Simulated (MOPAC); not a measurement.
# C5H5F3 (SMILES C=C/C=C/C(F)(F)F) at 5 levels

Aim: a comparison of 5 runs (AM1, MNDO, PM6, PM6-D3H4, PM7) of C5H5F3. 

The results are computed with MOPAC 23.2.5.

5 further runs of the same task are left out: 5 set aside as unsound or not needed.

### 1 The structure to begin with

C5H5F3 has 13 atoms, charge 0, and is taken as a singlet. SMILES: `C=C/C=C/C(F)(F)F`. Geometry: a rough force-field guess. This is one conformer, not always the lowest.

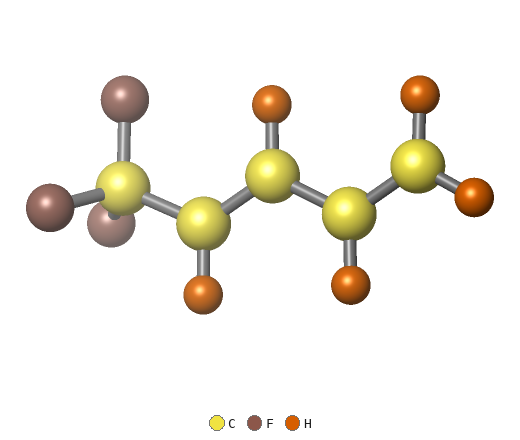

The structure, seen from a chosen angle (carbon yellow, fluorine brown, hydrogen orange).

### 2 Energy and gradient at AM1 (run 1)

Input file calc.mop:

```
AM1 DISP GRADIENTS BONDS 1SCF AUX(PRECISION=6) THREADS=1
gradient of C5H5F3

C -2.658200 1 0.202600 1 0.207900 1
C -1.506400 1 -0.448100 1 0.008500 1
C -0.220600 1 0.205400 1 0.053900 1
C 0.936300 1 -0.445400 1 -0.145900 1
C 2.289700 1 0.174700 1 -0.111300 1
F 3.067000 1 -0.398800 1 0.839700 1
F 2.258200 1 1.505000 1 0.149000 1
F 2.931700 1 0.015600 1 -1.294600 1
H -2.695000 1 1.267300 1 0.417000 1
H -3.604900 1 -0.327500 1 0.165100 1
H -1.534200 1 -1.516500 1 -0.197100 1
H -0.207800 1 1.275400 1 0.260800 1
H 0.944100 1 -1.509800 1 -0.353000 1
```

Launch:

```sh
$ mopac calc.mop
```

calc.out:

```text
MOPAC v23.2.5
AM1 CALCULATION RESULTS
[...]
           Empirical Formula: C5 H5 F3  =    13 atoms
      MOLECULAR POINT GROUP   :   Cs
[...]
     SCF FIELD WAS ACHIEVED
[...]
                              SUM =       -126.77822 KCAL/MOL = FINAL HEAT OF FORMATION
          TOTAL ENERGY            =      -2164.23716 EV
          ELECTRONIC ENERGY       =      -7043.45942 EV
          CORE-CORE REPULSION     =       4879.22226 EV
          COSMO AREA              =        149.37 SQUARE ANGSTROMS
          COSMO VOLUME            =        136.67 CUBIC ANGSTROMS
          GRADIENT NORM           =         93.62331          =       25.96644 PER ATOM
          IONIZATION POTENTIAL    =         10.037203 EV
          HOMO LUMO ENERGIES (EV) =        -10.037 -0.469
          NO. OF FILLED LEVELS    =         23
          MOLECULAR WEIGHT        =        122.0897         POINT GROUP:  Cs
[...]
                             CARTESIAN COORDINATES
   1    C       -2.658200000     0.202600000     0.207900000
   2    C       -1.506400000    -0.448100000     0.008500000
   3    C       -0.220600000     0.205400000     0.053900000
   4    C        0.936300000    -0.445400000    -0.145900000
   5    C        2.289700000     0.174700000    -0.111300000
   6    F        3.067000000    -0.398800000     0.839700000
   7    F        2.258200000     1.505000000     0.149000000
   8    F        2.931700000     0.015600000    -1.294600000
   9    H       -2.695000000     1.267300000     0.417000000
  10    H       -3.604900000    -0.327500000     0.165100000
  11    H       -1.534200000    -1.516500000    -0.197100000
  12    H       -0.207800000     1.275400000     0.260800000
  13    H        0.944100000    -1.509800000    -0.353000000
[...]
              NET ATOMIC CHARGES AND DIPOLE CONTRIBUTIONS
  ATOM NO.   TYPE          CHARGE      No. of ELECS.   s-Pop       p-Pop
    1          C          -0.170398        4.1704     1.24765     2.92274
    2          C          -0.159564        4.1596     1.21301     2.94656
    3          C          -0.042972        4.0430     1.21474     2.82823
    4          C          -0.276649        4.2766     1.23591     3.04074
    5          C           0.479511        3.5205     1.15500     2.36549
    6          F          -0.162347        7.1623     1.92060     5.24175
    7          F          -0.167409        7.1674     1.92022     5.24719
    8          F          -0.162368        7.1624     1.92062     5.24175
    9          H           0.118375        0.8816     0.88163
   10          H           0.120742        0.8793     0.87926
   11          H           0.130681        0.8693     0.86932
   12          H           0.138368        0.8616     0.86163
[...]
 DIPOLE           X         Y         Z       TOTAL
 POINT-CHG.    -3.114    -0.473     0.106     3.152
 HYBRID         0.077    -0.016    -0.008     0.079
 SUM           -3.038    -0.489     0.098     3.078
[...]
 * JOB ENDED NORMALLY *
[...]
```

Run time: 0.04 s. Hardware: 1 thread of Arm Neoverse N1, shared host.

### 3 Energy and gradient at MNDO (run 2)

Input file c5h5f3.mop:

```
MNDO 1SCF BONDS DISP GRADIENTS AUX(PRECISION=6) THREADS=1
C5H5F3

C -2.658200 1 0.202600 1 0.207900 1
C -1.506400 1 -0.448100 1 0.008500 1
C -0.220600 1 0.205400 1 0.053900 1
C 0.936300 1 -0.445400 1 -0.145900 1
C 2.289700 1 0.174700 1 -0.111300 1
F 3.067000 1 -0.398800 1 0.839700 1
F 2.258200 1 1.505000 1 0.149000 1
F 2.931700 1 0.015600 1 -1.294600 1
H -2.695000 1 1.267300 1 0.417000 1
H -3.604900 1 -0.327500 1 0.165100 1
H -1.534200 1 -1.516500 1 -0.197100 1
H -0.207800 1 1.275400 1 0.260800 1
H 0.944100 1 -1.509800 1 -0.353000 1
```

Launch:

```sh
$ mopac c5h5f3.mop
```

c5h5f3.out, shortened:

```text
MOPAC v23.2.5
MNDO CALCULATION RESULTS
[...]
           Empirical Formula: C5 H5 F3  =    13 atoms
      MOLECULAR POINT GROUP   :   Cs
[...]
     SCF FIELD WAS ACHIEVED
[...]
                              SUM =       -119.65937 KCAL/MOL = FINAL HEAT OF FORMATION
          TOTAL ENERGY            =      -2148.08136 EV
          ELECTRONIC ENERGY       =      -7035.97707 EV
          CORE-CORE REPULSION     =       4887.89571 EV
          COSMO AREA              =        149.37 SQUARE ANGSTROMS
          COSMO VOLUME            =        136.67 CUBIC ANGSTROMS
          GRADIENT NORM           =         66.19002          =       18.35781 PER ATOM
          IONIZATION POTENTIAL    =         10.069746 EV
          HOMO LUMO ENERGIES (EV) =        -10.070 -0.679
          NO. OF FILLED LEVELS    =         23
          MOLECULAR WEIGHT        =        122.0897         POINT GROUP:  Cs
[...]
                             CARTESIAN COORDINATES
   1    C       -2.658200000     0.202600000     0.207900000
   2    C       -1.506400000    -0.448100000     0.008500000
[...]
              NET ATOMIC CHARGES AND DIPOLE CONTRIBUTIONS
  ATOM NO.   TYPE          CHARGE      No. of ELECS.   s-Pop       p-Pop
    1          C          -0.002902        4.0029     1.23321     2.76969
    2          C          -0.119103        4.1191     1.20240     2.91670
    3          C           0.056575        3.9434     1.20318     2.74025
    4          C          -0.209779        4.2098     1.21528     2.99450
    5          C           0.653611        3.3464     1.12803     2.21836
    6          F          -0.232542        7.2325     1.89399     5.33855
    7          F          -0.236370        7.2364     1.89366     5.34271
    8          F          -0.232570        7.2326     1.89401     5.33856
    9          H           0.048938        0.9511     0.95106
   10          H           0.048870        0.9511     0.95113
   11          H           0.065433        0.9346     0.93457
   12          H           0.068686        0.9313     0.93131
[...]
 DIPOLE           X         Y         Z       TOTAL
 POINT-CHG.    -3.798    -0.470     0.150     3.830
 HYBRID         0.010    -0.064    -0.013     0.066
 SUM           -3.788    -0.534     0.137     3.828
[...]
 * JOB ENDED NORMALLY *
[...]
```

Run time: 0.04 s. Hardware: 1 thread of Arm Neoverse N1, shared host.

Run 3 isn't shown in full; the table further down has it.

### 4 Energy and gradient at PM6-D3H4 (run 4)

Input file input.mop:

```
PM6-D3H4 1SCF BONDS GRADIENTS DISP THREADS=1 AUX(PRECISION=6)
C5H5F3 charge 0

C     -2.658200 1     0.202600 1     0.207900 1
C     -1.506400 1    -0.448100 1     0.008500 1
C     -0.220600 1     0.205400 1     0.053900 1
C      0.936300 1    -0.445400 1    -0.145900 1
C      2.289700 1     0.174700 1    -0.111300 1
F      3.067000 1    -0.398800 1     0.839700 1
F      2.258200 1     1.505000 1     0.149000 1
F      2.931700 1     0.015600 1    -1.294600 1
H     -2.695000 1     1.267300 1     0.417000 1
H     -3.604900 1    -0.327500 1     0.165100 1
H     -1.534200 1    -1.516500 1    -0.197100 1
H     -0.207800 1     1.275400 1     0.260800 1
H      0.944100 1    -1.509800 1    -0.353000 1
```

Launch:

```sh
$ mopac input.mop
```

input.out, shortened:

```text
MOPAC v23.2.5
PM6-D3H4 CALCULATION RESULTS
[...]
           Empirical Formula: C5 H5 F3  =    13 atoms
      MOLECULAR POINT GROUP   :   Cs
[...]
     SCF FIELD WAS ACHIEVED
[...]
                              SUM =       -133.00578 KCAL/MOL = FINAL HEAT OF FORMATION
          TOTAL ENERGY            =      -2093.31375 EV
          ELECTRONIC ENERGY       =      -6919.08788 EV
          CORE-CORE REPULSION     =       4825.77413 EV
          COSMO AREA              =        149.37 SQUARE ANGSTROMS
          COSMO VOLUME            =        136.67 CUBIC ANGSTROMS
          GRADIENT NORM           =         59.06869          =       16.38271 PER ATOM
          IONIZATION POTENTIAL    =         10.292844 EV
          HOMO LUMO ENERGIES (EV) =        -10.293 -0.759
          NO. OF FILLED LEVELS    =         23
          MOLECULAR WEIGHT        =        122.0897         POINT GROUP:  Cs
[...]
                             CARTESIAN COORDINATES
   1    C       -2.658200000     0.202600000     0.207900000
   2    C       -1.506400000    -0.448100000     0.008500000
[...]
              NET ATOMIC CHARGES AND DIPOLE CONTRIBUTIONS
  ATOM NO.   TYPE          CHARGE      No. of ELECS.   s-Pop       p-Pop
    1          C          -0.267219        4.2672     1.12960     3.13762
    2          C          -0.167494        4.1675     1.10144     3.06606
    3          C           0.002378        3.9976     1.10588     2.89174
    4          C          -0.355256        4.3553     1.11772     3.23754
    5          C           0.527899        3.4721     1.15072     2.32138
    6          F          -0.182142        7.1821     1.97254     5.20960
    7          F          -0.189436        7.1894     1.97228     5.21716
    8          F          -0.182162        7.1822     1.97255     5.20961
    9          H           0.155037        0.8450     0.84496
   10          H           0.156041        0.8440     0.84396
   11          H           0.156837        0.8432     0.84316
   12          H           0.153358        0.8466     0.84664
[...]
 DIPOLE           X         Y         Z       TOTAL
 POINT-CHG.    -3.620    -0.627     0.108     3.675
 HYBRID         0.341     0.119     0.002     0.362
 SUM           -3.278    -0.507     0.110     3.319
[...]
 * JOB ENDED NORMALLY *
[...]
```

It took 0.04 s on 1 thread of Arm Neoverse N1, shared host.

### 5 Energy and forces at PM7 (run 5)

Input file job.mop:

```
PM7 1SCF DISP GRADIENTS BONDS AUX(PRECISION=9) THREADS=1
C5H5F3, PM7

C -2.658200 1 0.202600 1 0.207900 1
C -1.506400 1 -0.448100 1 0.008500 1
C -0.220600 1 0.205400 1 0.053900 1
C 0.936300 1 -0.445400 1 -0.145900 1
C 2.289700 1 0.174700 1 -0.111300 1
F 3.067000 1 -0.398800 1 0.839700 1
F 2.258200 1 1.505000 1 0.149000 1
F 2.931700 1 0.015600 1 -1.294600 1
H -2.695000 1 1.267300 1 0.417000 1
H -3.604900 1 -0.327500 1 0.165100 1
H -1.534200 1 -1.516500 1 -0.197100 1
H -0.207800 1 1.275400 1 0.260800 1
H 0.944100 1 -1.509800 1 -0.353000 1
```

Launch:

```sh
$ mopac job.mop
```

job.out, shortened:

```text
MOPAC v23.2.5
PM7 CALCULATION RESULTS
[...]
           Empirical Formula: C5 H5 F3  =    13 atoms
      MOLECULAR POINT GROUP   :   Cs
[...]
     SCF FIELD WAS ACHIEVED
[...]
                              SUM =       -131.09666 KCAL/MOL = FINAL HEAT OF FORMATION
          TOTAL ENERGY            =      -2078.34312 EV
          ELECTRONIC ENERGY       =      -6910.62705 EV
          CORE-CORE REPULSION     =       4832.28393 EV
          COSMO AREA              =        149.37 SQUARE ANGSTROMS
          COSMO VOLUME            =        136.67 CUBIC ANGSTROMS
          GRADIENT NORM           =         69.90168          =       19.38724 PER ATOM
          IONIZATION POTENTIAL    =         10.363515 EV
          HOMO LUMO ENERGIES (EV) =        -10.364 -0.923
          NO. OF FILLED LEVELS    =         23
          MOLECULAR WEIGHT        =        122.0897         POINT GROUP:  Cs
[...]
                             CARTESIAN COORDINATES
   1    C       -2.658200000     0.202600000     0.207900000
   2    C       -1.506400000    -0.448100000     0.008500000
[...]
              NET ATOMIC CHARGES AND DIPOLE CONTRIBUTIONS
  ATOM NO.   TYPE          CHARGE      No. of ELECS.   s-Pop       p-Pop
    1          C          -0.242421        4.2424     1.10966     3.13276
    2          C          -0.177599        4.1776     1.07895     3.09865
    3          C          -0.029194        4.0292     1.09060     2.93859
    4          C          -0.306067        4.3061     1.08758     3.21849
    5          C           0.551044        3.4490     1.15177     2.29718
    6          F          -0.197781        7.1978     1.97121     5.22657
    7          F          -0.205704        7.2057     1.97093     5.23478
    8          F          -0.197801        7.1978     1.97122     5.22658
    9          H           0.151017        0.8490     0.84898
   10          H           0.149445        0.8506     0.85055
   11          H           0.157753        0.8422     0.84225
   12          H           0.161853        0.8381     0.83815
[...]
 DIPOLE           X         Y         Z       TOTAL
 POINT-CHG.    -3.861    -0.707     0.108     3.926
 HYBRID         0.408     0.165     0.006     0.440
 SUM           -3.452    -0.541     0.114     3.496
[...]
 * JOB ENDED NORMALLY *
[...]
```

Run time: 0.04 s. Hardware: 1 thread of Arm Neoverse N1, shared host.

### 6 All runs side by side

```
run     level  heat of formation (kcal/mol)  dipole moment (D)  HOMO energy (eV)  LUMO energy (eV)  wall time
  1       AM1                       -126.78               3.08            -10.04             -0.47     0.04 s
  2      MNDO                       -119.66               3.83            -10.07             -0.68     0.04 s
  3       PM6                       -133.56               3.32            -10.29             -0.76     0.04 s
  4  PM6-D3H4                       -133.01               3.32            -10.29             -0.76     0.04 s
  5       PM7                       -131.10               3.50            -10.36             -0.92     0.04 s
```

### 7 Summary of results

```
                                        quantity            value
                             run 5: total energy     -76.37770 Eh
                            run 5: dipole moment           3.50 D
                              run 5: HOMO energy        -10.36 eV
                              run 5: LUMO energy         -0.92 eV
                            run 5: HOMO–LUMO gap          9.44 eV
                        run 5: dispersion energy     -3.93 kJ/mol
run 5: heat of formation at this unrelaxed shape  -131.1 kcal/mol
                 run 5: largest force on an atom       1.615 eV/Å
```

The dipole moment (its size) runs from 3.08 D (AM1) to 3.83 D (MNDO). The HOMO–LUMO gap runs from 9.39 eV (MNDO) to 9.57 eV (AM1). Force-field and semi-empirical energies have zeros of their own, so their totals don't compare. All runs together took 0.2 s, the longest 0.04 s.
